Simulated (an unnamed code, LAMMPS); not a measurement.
# Relaxing amorphous SiO2 (84 atoms), part 3 of 4

Aim: bring amorphous SiO2 (84 atoms) to a nearby minimum of the energy and see what moves.

unnamed code; Kohn-Sham DFT, PBE, PAW (set soft_2), plane waves.

The cell: 28 Si and 56 O. The quench rate of 50 K/ps is orders of magnitude faster than experiment. The starting topology of bonds comes from the classical model. Only the Γ point is sampled in the main run, in a cell whose shortest periodic width is 11 Å.

So far. Step 4 (Cell and atoms relaxed): The relaxation changed the energy by -55.0 meV/atom, and atoms moved by 0.23 Å r.m.s., 0.53 Å at most.

**6. Single point at the relaxed geometry**

One more single point at the end of the walk gives the fuller output and checks the residual forces.

File input.yaml:

```yaml
crystal:
  lattice:
    - [10.72135, 0.44099, -0.33475]
    - [0.44099, 10.49085, -0.05406]
    - [-0.33475, -0.05406, 10.88689]
  atoms:
    - { symbol: Si, position: [0.75042, 0.26939, 0.62016] }
    - { symbol: Si, position: [0.46128, 0.85485, 0.38885] }
    - { symbol: Si, position: [0.95139, 0.74797, 0.65974] }
    - { symbol: Si, position: [0.27443, 0.01382, 0.18812] }
    - { symbol: Si, position: [0.46369, 0.15545, 0.05156] }
    - { symbol: Si, position: [0.86357, 0.03055, 0.07922] }
    - { symbol: Si, position: [0.76887, 0.71415, 0.85331] }
    - { symbol: Si, position: [0.73402, 0.48171, 0.24763] }
    - { symbol: Si, position: [0.11465, 0.69273, 0.2892] }
    - { symbol: Si, position: [0.33085, 0.01661, 0.6477] }
    - { symbol: Si, position: [0.15933, 0.43108, 0.95854] }
    - { symbol: Si, position: [0.54406, 0.10305, 0.49517] }
    - { symbol: Si, position: [0.09824, 0.91048, 0.49382] }
    - { symbol: Si, position: [0.31805, 0.50718, 0.19418] }
    - { symbol: Si, position: [0.47494, 0.32412, 0.83482] }
    - { symbol: Si, position: [0.39786, 0.74836, 0.63971] }
    - { symbol: Si, position: [0.86727, 0.48444, 0.01305] }
    - { symbol: Si, position: [0.17644, 0.66775, 0.80423] }
    - { symbol: Si, position: [0.9123, 0.58936, 0.43279] }
    - { symbol: Si, position: [0.2222, 0.25652, 0.74154] }
    - { symbol: Si, position: [0.75643, 0.245, 0.88029] }
    - { symbol: Si, position: [0.02122, 0.11396, 0.31241] }
    - { symbol: Si, position: [0.11023, 0.84599, 0.03689] }
    - { symbol: Si, position: [0.5222, 0.68495, 0.1755] }
    - { symbol: Si, position: [0.62228, 0.90179, 0.01807] }
    - { symbol: Si, position: [0.53901, 0.29531, 0.27426] }
    - { symbol: Si, position: [0.01013, 0.32136, 0.51361] }
    - { symbol: Si, position: [0.59955, 0.52329, 0.71623] }
    - { symbol: O, position: [0.16285, 0.30324, 0.87085] }
    - { symbol: O, position: [0.5653, 0.21008, 0.15095] }
    - { symbol: O, position: [0.50646, 0.20234, 0.38319] }
    - { symbol: O, position: [0.54113, 0.80457, 0.08824] }
    - { symbol: O, position: [0.98094, 0.94056, 0.02707] }
    - { symbol: O, position: [0.05204, 0.63723, 0.71912] }
    - { symbol: O, position: [0.14403, 0.79843, 0.39652] }
    - { symbol: O, position: [0.02756, 0.86437, 0.61221] }
    - { symbol: O, position: [0.00721, 0.47445, 0.4926] }
    - { symbol: O, position: [0.09895, 0.74465, 0.14782] }
    - { symbol: O, position: [0.83082, 0.63539, 0.97518] }
    - { symbol: O, position: [0.60788, 0.23293, 0.83619] }
    - { symbol: O, position: [0.67158, 0.35818, 0.29877] }
    - { symbol: O, position: [0.81283, 0.13617, 0.97608] }
    - { symbol: O, position: [0.9989, 0.01072, 0.41814] }
    - { symbol: O, position: [0.4175, 0.27453, 0.95948] }
    - { symbol: O, position: [0.42243, 0.40526, 0.26101] }
    - { symbol: O, position: [0.27855, 0.69881, 0.70626] }
    - { symbol: O, position: [0.97942, 0.64738, 0.31893] }
    - { symbol: O, position: [0.74664, 0.94287, 0.10067] }
    - { symbol: O, position: [0.53305, 0.73716, 0.31667] }
    - { symbol: O, position: [0.50667, 0.63159, 0.64395] }
    - { symbol: O, position: [0.42653, 0.10509, 0.58351] }
    - { symbol: O, position: [0.36238, 0.93354, 0.29193] }
    - { symbol: O, position: [0.71504, 0.60234, 0.76671] }
    - { symbol: O, position: [0.5278, 0.02879, 0.98451] }
    - { symbol: O, position: [0.15305, 0.07955, 0.25085] }
    - { symbol: O, position: [0.63219, 0.57103, 0.16319] }
    - { symbol: O, position: [0.38953, 0.62415, 0.13666] }
    - { symbol: O, position: [0.66575, 0.82678, 0.89398] }
    - { symbol: O, position: [0.66993, 0.15279, 0.56577] }
    - { symbol: O, position: [0.34466, 0.1256, 0.12741] }
    - { symbol: O, position: [0.8237, 0.22595, 0.75122] }
    - { symbol: O, position: [0.232, 0.92313, 0.07408] }
    - { symbol: O, position: [0.65612, 0.40258, 0.63243] }
    - { symbol: O, position: [0.21986, 0.98124, 0.54629] }
    - { symbol: O, position: [0.77942, 0.5489, 0.37503] }
    - { symbol: O, position: [0.86745, 0.28995, 0.5378] }
    - { symbol: O, position: [0.03505, 0.25123, 0.38104] }
    - { symbol: O, position: [0.90769, 0.10587, 0.20538] }
    - { symbol: O, position: [0.87571, 0.69196, 0.54038] }
    - { symbol: O, position: [0.85012, 0.45368, 0.15801] }
    - { symbol: O, position: [0.41203, 0.88923, 0.70635] }
    - { symbol: O, position: [0.85999, 0.79048, 0.76964] }
    - { symbol: O, position: [0.12053, 0.2848, 0.62292] }
    - { symbol: O, position: [0.56211, 0.95426, 0.44473] }
    - { symbol: O, position: [0.22152, 0.53952, 0.8811] }
    - { symbol: O, position: [0.78024, 0.38703, 0.93494] }
    - { symbol: O, position: [0.51994, 0.46897, 0.82619] }
    - { symbol: O, position: [0.23808, 0.42801, 0.09149] }
    - { symbol: O, position: [0.22452, 0.57456, 0.29424] }
    - { symbol: O, position: [0.38855, 0.78548, 0.49358] }
    - { symbol: O, position: [0.01349, 0.45899, 0.98645] }
    - { symbol: O, position: [0.13762, 0.78057, 0.90356] }
    - { symbol: O, position: [0.35806, 0.3195, 0.72952] }
    - { symbol: O, position: [0.26045, 0.10229, 0.75275] }
kpoints:
  mp_grid: { grid: [1, 1, 1] }
hamiltonian:
  xc: pbe
scf:
  occupations: { method: fermi_dirac, width: 0.025 }
output:
  forces: true
  stress: true
  populations: true
  dos:
    method: { smearing: { sigma: 0.08 } }
    de: 0.05
    projected: { site_lists: { O: [O], Si: [Si] } }
  eigenvalues: true
  write_density: true
  write_potential: true
  volumetric_format: npy
```

The run is started by

```console
> dft run input.yaml --threads 4 --pin off --max-ram 8192MiB --backend cpu --events-out ev --progress --plain --runs-dir out
```

Numbers of over 12 decimals in the logs are rounded to 6 here.

Log:

```text
[...]
Crystal: 84 atoms, lattice volume = 1221.207 Å³
Basis set: ecut = 420 eV, 23867 PW (Γ), exchange–correlation on 144×144×150 points (8 copies of the dense FFT grid, shifted against one another)
Bands: 308, of which v1, the nominal top of the filled ones, is band 224 counted from 1 (223 counted from 0)
Symmetry: 1 space group operations
[...]
k-points: 1
[...]
SCF iter   1: F=—  HF=-49669.109589 eV  |F-HF|=—  |Δ(HF+E_count)|=         —  Δρ=1.83e-3  dr2=3.89e-2  ethr=1.77e-3  ⟨swp⟩=7.0  Hψ=1539  notcnv=0  defer=42
[...]
SCF iter   8: F=-49669.109440 eV  HF=-49669.109440 eV  |F-HF|=5.85e-8  |Δ(HF+E_count)|=   8.51e-8  Δρ=2.75e-6  dr2=7.40e-8  ethr=2.23e-11  ⟨swp⟩=19.0  Hψ=2713  notcnv=0
SCF 1 converged in 8 iterations: F = -49669.109440 eV  dr2 = 7.40e-8
[...]
WARN: The input density's exchange-correlation potential varies sharply where the density is thin. Do not read a vacuum level from v_tot or v_xc, or from such a field of the output density. On a cell that repeats whose density bears no net charge and no dipole along the vacuum's axis use v_es (v_loc + v_h of the components); [...]
SCF converged after 8 iterations
Free energy (F): -49669.109440 eV
[...]
Internal energy: -49669.109440 eV  (E = F + TS)
E sigma→0 (E₀):  -49669.109440 eV
Fermi energy:    3.965178 eV
[...]
--- Forces (eV/Å), atoms counted from 1 ---
  atom   1  Si     0.00161552    -0.00125886    -0.00253572
  atom   2  Si    -0.00442255    -0.00271037     0.00240344
  atom   3  Si     0.00556920     0.00019273    -0.00092262
  atom   4  Si    -0.00327174    -0.00321047    -0.00159422
  atom   5  Si    -0.00091910    -0.00323936     0.00038025
  atom   6  Si     0.00261156    -0.00065246    -0.00116250
  atom   7  Si     0.00208200    -0.00364111     0.00183339
  atom   8  Si    -0.00069652     0.00451160     0.00293872
  atom   9  Si    -0.00291835     0.00635448     0.00475106
  atom  10  Si    -0.00255262    -0.00159516    -0.00220847
  atom  11  Si     0.00229387     0.00263821    -0.00429919
  atom  12  Si    -0.00644122    -0.00184411     0.00105297
  atom  13  Si    -0.00004633    -0.00032449    -0.00117256
  atom  14  Si    -0.00299101     0.00282129    -0.00359993
[...]
atom  83  O      0.00315112     0.00218302    -0.00245237
  atom  84  O     -0.00066707     0.00086044     0.00035678
  max |Σ_I F_I| component: 3.46e-5 eV/Å
--- Stress (GPa, compression-positive) ---
       -0.000048       0.022542      -0.023063
        0.022545      -0.022627      -0.006888
       -0.023062      -0.006889       0.000739
  P = ⅓ Tr σ = -0.0073 GPa (-0.073 kbar)
--- Band table (eV) ---
[...]
--- Löwdin populations: 84 sites ---
  site symbol       q [e]
     0     Si      2.2130
     1     Si      2.2208
     2     Si      2.2129
[...]
83      O      6.7732
  spilling = 0.013711 (of n_electrons = 448.000000)
```

The job ended after 15 s (4 threads of Arm Neoverse V1, shared host; peak memory 1.3 GiB; 56 s of CPU time).

The program notes that the exchange-correlation potential is rough where the density is thin.

Read from the output:

```yaml
free_energy: -49669.1094 eV
free_energy_per_atom: -591.2989 eV/atom
scf_cycles: 8
pressure: -0.007312 GPa
r_m_s_force_component: 0.00265 eV/Å
longest_force: 0.00923 eV/Å
fermi_energy: 3.965 eV
spacing_of_highest_filled_and_lowest_empty_level: 5.404 eV
spilling_of_the_projection: 0.01371
```

Löwdin charges by element (they lack the spilled electrons, 0.073 e an atom on average):

```tsv
element	coordination	atoms	mean charge (e)	spread	least	most
O	all	56	-0.784	0.007	-0.799	-0.773
Si	all	28	1.79	0.0082	1.77	1.80
```

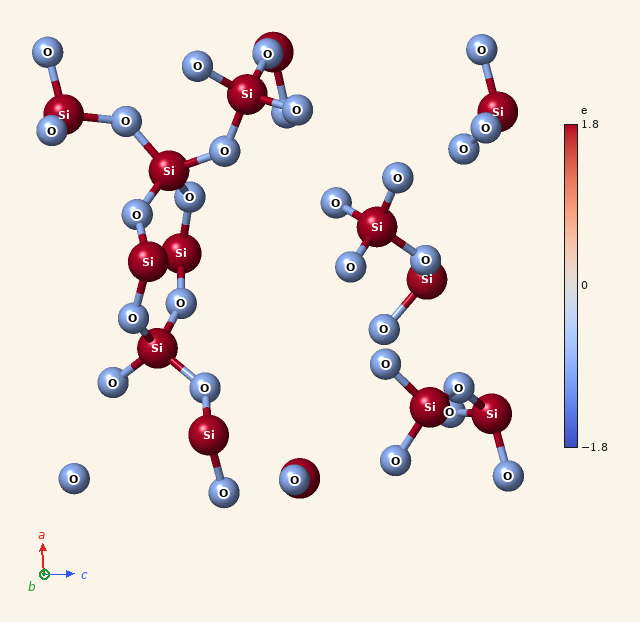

Atoms coloured by Löwdin charge. Drawn is a slice 4 Å thick, seen along the normal of the ac plane. Bonds to atoms that aren't drawn are left out.

Density of states as counts of states in windows of 1 eV (from the Fermi level), total and the larger projections:

```tsv
from (eV)	to (eV)	total	O p	Si p
-10	-9	16.7	11.7	1.8
-9	-8	28.4	21.4	5.3
-8	-7	40.4	31.6	7.9
-7	-6	10.9	8.5	1.4
-6	-5	54.8	47.4	4.0
-5	-4	71.3	66.2	2.5
-4	-3	67.7	64.9	1.2
-3	-2	19.3	18.9	0.1
-2	2	0.0	0.0	0.0
2	3	2.0	0.1	0.0
3	4	0.0	0.0	0.0
4	5	12.1	1.2	3.5
```

Between -22 and -10 eV lie 138 more states.

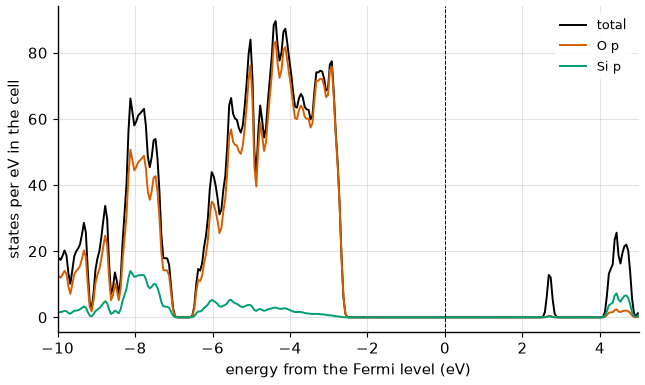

Total and projected density of states, with the broadening of the input.

The levels nearest the highest filled one (over half full), pooled over k-points and spins:

```tsv
level less the highest filled one (eV)	occupation
-0.177	2
-0.170	2
-0.137	2
-0.0728	2
-0.0596	2
0	2
5.40	0
6.95	0
7.10	0
7.14	0
7.27	0
7.37	0
```

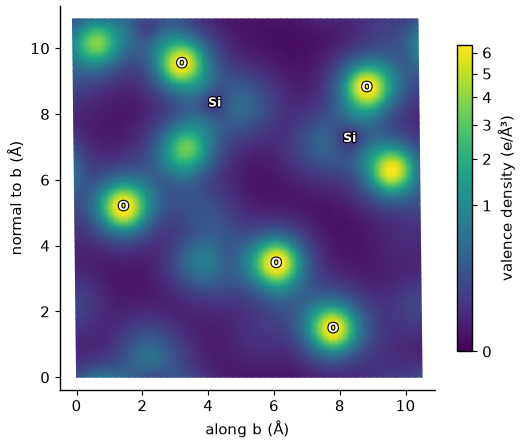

Valence density in the bc plane at fractional x = 0.522, with atoms of Si and O within 0.2 Å of it. It is the smooth field of the valence electrons, not physical close to the nuclei. The map starts off the cell's origin, so that atoms lie inside it. The colour scale is stretched toward low values.

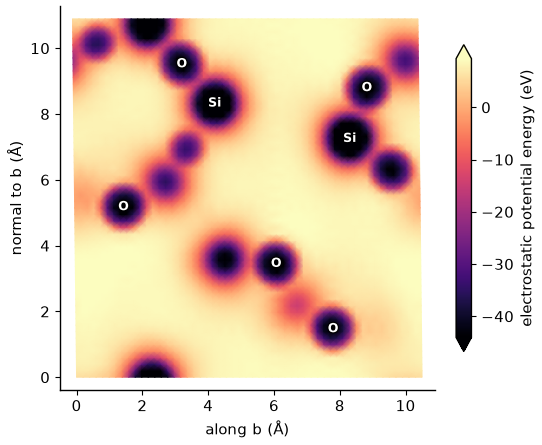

Electrostatic potential energy in the bc plane at fractional x = 0.522, with atoms of Si and O within 0.2 Å of it. With pseudopotentials it is smooth inside the atoms' cores, unlike the true potential. The map starts off the cell's origin, so that atoms lie inside it.

Mean Löwdin charges: O -0.78, Si +1.79 e (they miss 1.4 % of the electrons, so they add up to more than the cell's charge).

The surroundings of O45, picked at random, nearest first, numbered as they follow in the input and with coordinates relative to it.

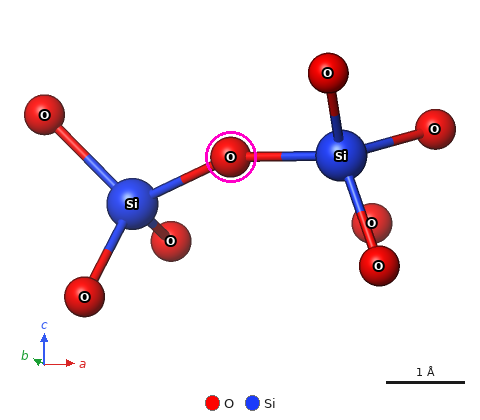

The atoms of the table, within 3.2 Å (arrows a, b, c point along x, y, z); some may hide others; the central atom is ringed.

```tsv
atom	x	y	z	distance (Å)	bonds	Löwdin charge (e)
O45	0.00	0.00	0.00	0.00	2	-0.79
Si14	-1.05	1.03	-0.70	1.63	4	1.79
Si26	1.20	-1.10	0.11	1.63	4	1.79
O31	0.77	-2.10	1.31	2.59	2	-0.79
O78	-1.91	0.17	-1.79	2.62	2	-0.78
O57	-0.21	2.29	-1.35	2.67	2	-0.79
O41	2.64	-0.39	0.33	2.69	2	-0.78
O79	-2.06	1.69	0.42	2.69	2	-0.78
O30	1.48	-1.98	-1.24	2.76	2	-0.79
O56	2.35	1.84	-1.14	3.20	2	-0.80
```

The column of bonds counts only the pairs O-Si within 2.08 Å; other neighbours, such as metal atoms beside each other in a compound, aren't counted, and periodic images can show an atom twice.

**7. K-mesh 2×2×2**

Large cells are often run on few k-points; this run checks whether the reference had enough.

input.yaml, as its differences from that of step 6:

```diff
@@ -8,3 +8,3 @@
 kpoints:
-  mp_grid: { grid: [1, 1, 1] }
+  mp_grid: { grid: [2, 2, 2] }
 hamiltonian:
@@ -22,4 +22 @@
   eigenvalues: true
-  write_density: true
-  write_potential: true
-  volumetric_format: npy
```

Log:

```text
[...]
Crystal: 84 atoms, lattice volume = 1221.207 Å³
Basis set: ecut = 420 eV, 23867 PW (Γ), exchange–correlation on 144×144×150 points (8 copies of the dense FFT grid, shifted against one another)
Bands: 308, of which v1, the nominal top of the filled ones, is band 224 counted from 1 (223 counted from 0)
Symmetry: 1 space group operations
[...]
k-points: 8
[...]
SCF iter   1: F=—  HF=-49669.133010 eV  |F-HF|=—  |Δ(HF+E_count)|=         —  Δρ=1.84e-3  dr2=3.96e-2  ethr=1.77e-3  ⟨swp⟩=6.9  Hψ=12213  notcnv=0  defer=333
[...]
SCF iter   7: F=—  HF=-49669.134207 eV  |F-HF|=—  |Δ(HF+E_count)|=   1.76e-7  Δρ=5.07e-6  dr2=3.07e-7  ethr=4.51e-10  ⟨swp⟩=2.0  Hψ=3461  notcnv=0  defer=625
SCF iter   8: F=-49669.134206 eV  HF=-49669.134206 eV  |F-HF|=5.76e-8  |Δ(HF+E_count)|=   8.66e-8  Δρ=2.75e-6  dr2=7.42e-8  ethr=2.23e-11  ⟨swp⟩=14.1  Hψ=14795  notcnv=0
SCF 1 converged in 8 iterations: F = -49669.134206 eV  dr2 = 7.42e-8
[...]
SCF converged after 8 iterations
Free energy (F): -49669.134206 eV
[...]
Internal energy: -49669.134206 eV  (E = F + TS)
E sigma→0 (E₀):  -49669.134206 eV
Fermi energy:    3.990180 eV
[...]
Σ components = -49669.134206   (vs F -49669.134206, Δ=0.00e0)
--- Forces (eV/Å), atoms counted from 1 ---
  atom   1  Si     0.00130634    -0.00062927    -0.00322105
  atom   2  Si    -0.00415294    -0.00270185     0.00270415
  atom   3  Si     0.00622406     0.00228048     0.00008544
  atom   4  Si    -0.00287996    -0.00462945    -0.00146144
[...]
atom  84  O      0.00007303     0.00072722     0.00328987
  max |Σ_I F_I| component: 3.10e-5 eV/Å
--- Stress (GPa, compression-positive) ---
        0.001322       0.023316      -0.022777
        0.023320      -0.021681      -0.006889
       -0.022775      -0.006891       0.006814
  P = ⅓ Tr σ = -0.0045 GPa (-0.045 kbar)
--- Band table (eV; the first three rows and the last of 8) ---
[...]
--- Löwdin populations: 84 sites ---
  site symbol       q [e]
     0     Si      2.2129
     1     Si      2.2207
     2     Si      2.2125
[...]
83      O      6.7733
  spilling = 0.013713 (of n_electrons = 448.000000)
```

The job ended after 2.1 min (4 threads; peak memory 7 GiB; 8.2 min of CPU time).

Geometry and reference: those of the single point at the relaxed geometry.

Forces differ from those of the single point at the relaxed geometry by 1.2 meV/Å r.m.s.; the energy by -0.29 meV/atom and the gap by -0.0098 eV. It took 2.1 min and 8 cycles; the reference's time can't be set against it, since the two runs asked for unlike analyses.

(Part 3 of 4 ends here.)

[Logs are printed without paths, hosts, clocks, repeated set-up lines and the standing remarks that a program may print on its own settings, such as how far it seeks lower states.]

[Hosts, paths, dates, database ids (printed as entryN), source tags and the programs' standing remarks are cut or masked in the printed files.]
